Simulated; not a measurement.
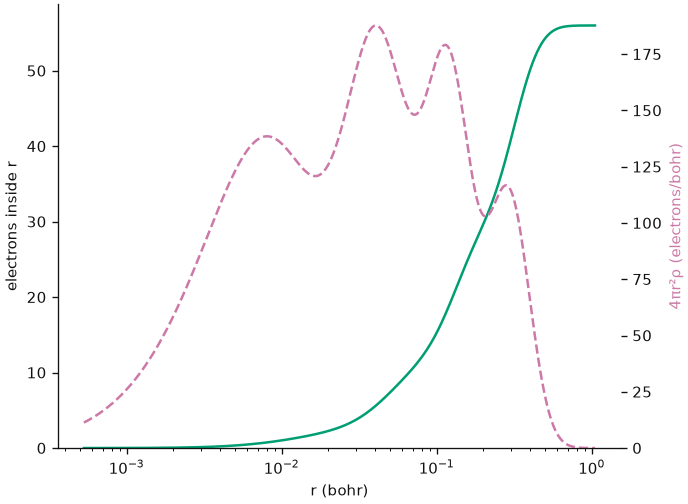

System: the americium ion Am³⁹⁺, configuration [Kr] 4d10 4f10 (high spin). The calculation used the in-house radial solver at this level: scalar-relativistic Kohn-Sham, PBE, spin-polarised, spherical densities, finite nucleus.

```
Z 95
configuration [Kr] 4d10 4f10
relativity scalar-relativistic
functional pbe,pbe
spin polarised
nucleus finite rms 5.9048 fm
c 137.035999084
```

Launched within a batch that task.json describes:
```bash
python run_ks.py task.json out
```

The plot shows the number of electrons inside radius r (solid) and the radial density 4πr²ρ (dashed).

Question: Describe it and give its main numbers.

Answer: The count levels off at 56 electrons. Half of them lie within 0.184 bohr, 90 % within 0.405 bohr and 99 % within 0.580 bohr. The radial density has minima at 0.0165, 0.0720 and 0.207 bohr, where the count stands at 1.8, 10.9 and 30.4; these part the shells that the density resolves.

Time and hardware: the run behind this took 0.22 s of wall time on one thread (processor not recorded).
